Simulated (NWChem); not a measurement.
# CAM-B3LYP/cc-pVDZ run of CH4S2 (methyl hydrodisulfide)

Aim: the electronic atomisation energy of CH4S2 (methyl hydrodisulfide) at CAM-B3LYP/cc-pVDZ, from 4 runs. 

Program for the calculation: NWChem 7.3.0.

### 1 The structure to begin with

CH4S2 has 7 atoms, charge 0, and is taken as a singlet. SMILES: `CSS`. The coordinates come from a PBE0-D4/def2-TZVP relaxation.

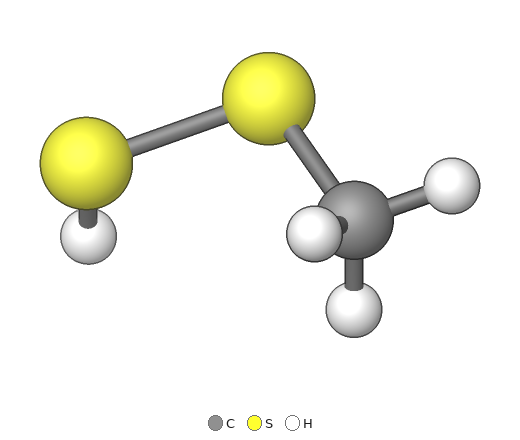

Viewed from a chosen angle; carbon grey, sulfur yellow, hydrogen white.

### 2 The energy at CAM-B3LYP/cc-pVDZ (run 1)

m1.nw reads:

```
start m1
memory 2200 mb

geometry noautosym nocenter noautoz
  C    -0.757700    0.531000   -0.254500
  S     0.410700    0.313400    1.100600
  S     1.938900   -0.712100    0.227800
  H    -1.170500   -0.425600   -0.574100
  H    -0.285300    1.039300   -1.094100
  H    -1.562500    1.156200    0.139800
  H     1.487600   -1.970200    0.408600
end

basis "ao basis" spherical bse
  * library cc-pVDZ
end

dft
  xc xcamb88 1.00 lyp 0.81 vwn_5 0.19 hfexch 1.00
  cam 0.33 cam_alpha 0.19 cam_beta 0.46
  grid fine
  convergence energy 0.01
  direct
  iterations 100
  mulliken
  noprint "final vectors analysis"
end

task dft
```

Started as:

```console
$ nwchem m1.nw > m1.out
```

The program printed:

```text
Northwest Computational Chemistry Package (NWChem) 7.3.0
             --------------------------------------------------------

           Job information
           ---------------

    nwchem branch   = 7.3.0
    use scalapack   = T
    input           = m1.nw
    prefix          = m1.
    data base       = ./m1.db
    status          = startup
    nproc           =        1

           Memory information
           ------------------

    heap     =     72089598 doubles =      550.0 Mbytes
    stack    =     72089595 doubles =      550.0 Mbytes
    global   =    144179200 doubles =     1100.0 Mbytes (distinct from heap & stack)
    total    =    288358393 doubles =     2200.0 Mbytes
    verify   = yes
    hardfail = no

           Directory information
           ---------------------

  0 permanent = .
  0 scratch   = .

                                NWChem Input Module
                                -------------------

 Scaling coordinates for geometry "geometry" by  1.889725989
 (inverse scale =  0.529177249)

[... 24 lines left out ...]
            Nuclear Dipole moment (a.u.)
[... 97 lines left out ...]
          Convergence on density requested:  1.00D-05
[... 28 lines left out ...]
          Spatial weights used:  Erf1
[... 3 lines left out ...]
          Convergence aids based upon iterative change in
[... 27 lines left out ...]
 Total energy =    -835.793928
[... 1 line left out ...]
 2-e energy   =     464.222979
[... 49 lines left out ...]
         Total DFT energy =     -836.884827134977
[... 1 line left out ...]
           Coulomb energy =      523.666547354856
[... 1 line left out ...]
 Nuclear repulsion energy =      150.145623306126
[... 23 lines left out ...]
    Atom       Charge   Shell Charges
 -----------   ------   -------------------------------------------------------
    1 C    6     6.19   1.88  0.57  0.41  1.88  1.31  0.14
    2 S   16    15.89   2.00  1.79  0.99  0.80  5.96  2.28  1.92  0.15
    3 S   16    15.98   2.00  1.80  0.99  0.83  5.96  2.27  2.02  0.12
    4 H    1     0.98   0.62  0.27  0.08
    5 H    1     0.97   0.62  0.27  0.08
    6 H    1     0.97   0.61  0.27  0.08
    7 H    1     1.02   0.61  0.32  0.09

 center of mass
 --------------
 x =   1.52374043 y =  -0.15540992 z =   0.90472743

 moments of inertia (a.u.)
 ------------------
         190.287624195276         157.570756291842          -4.992451031471
         157.570756291842         397.074197922208         -20.786103867220
          -4.992451031471         -20.786103867220         411.951275079227

     Multipole analysis of the density
     ---------------------------------

     L   x y z        total         alpha         beta         nuclear
     -   - - -        -----         -----         ----         -------
     0   0 0 0     -0.000000    -21.000000    -21.000000     42.000000

     1   1 0 0     -0.548545    -30.053236    -30.053236     59.557927
[... 8 lines of this table left out ...]
     2   0 0 2    -26.549534    -53.115661    -53.115661     79.681788

 Task  times  cpu:       28.3s     wall:       28.3s
 Total times  cpu:       28.4s     wall:       28.4s
```

Wall time 29 s (1 thread of Intel Xeon Platinum 8488C (Sapphire Rapids), shared host); peak memory 0.11 GiB.

### 3 The C atom (run 2)

run.nw reads:

```
START run
TITLE "C"
memory total 2200 mb
GEOMETRY noautosym nocenter noautoz
  C      0.000000     0.000000     0.000000
END
BASIS "ao basis" spherical bse
  C library cc-pVDZ
END
DFT
  xc xcamb88 1.00 lyp 0.81 vwn_5 0.19 hfexch 1.00
  cam 0.33 cam_alpha 0.19 cam_beta 0.46
  mult 3
  grid fine
  convergence energy 1e-10
  direct
  maxiter 100
  mulliken
  print low
END
TASK dft energy
```

Run the same way, it converges to -37.82936 Eh (log not shown).

Run 3 isn't shown in full; the table further down has it.

### 4 The S atom (run 4)

calc.nw reads:

```
start calc
title "S"
memory 2200 mb

geometry units bohr noautosym nocenter noautoz
  S    0.00000000   0.00000000   0.00000000
end

basis "ao basis" spherical bse
  * library cc-pVDZ
end

dft
  xc xcamb88 1.00 lyp 0.81 vwn_5 0.19 hfexch 1.00
  cam 0.33 cam_alpha 0.19 cam_beta 0.46
  mult 3
  grid fine
  convergence energy 1e-10
  direct
  iterations 100
  mulliken
  print low
end

task dft
```

Run the same way, it converges to -398.11920 Eh (log not shown).

### 5 Overview of the runs

```csv
run,level,SCF convergence threshold,partner,energy (Eh),wall time
1,CAM-B3LYP/cc-pVDZ,0.01,base,-836.884827,29 s
2,UCAM-B3LYP/cc-pVDZ,1e-10,atoms,-37.829365,0.97 s
3,UCAM-B3LYP/cc-pVDZ,1e-08,atoms,-0.497894,0.75 s
4,UCAM-B3LYP/cc-pVDZ,1e-10,atoms,-398.119204,2 s
```

### 6 What came out

Level: CAM-B3LYP/cc-pVDZ.

```
                     quantity          value
         S atom: total energy  -398.11920 Eh
                 S atom: ⟨S²⟩          2.002
electronic atomisation energy      22.462 eV
```

In words: Taking the molecule apart into free atoms costs 22.46 eV (518 kcal/mol), before zero-point energy and without spin-orbit coupling. All runs together took 33 s, the longest 29 s.
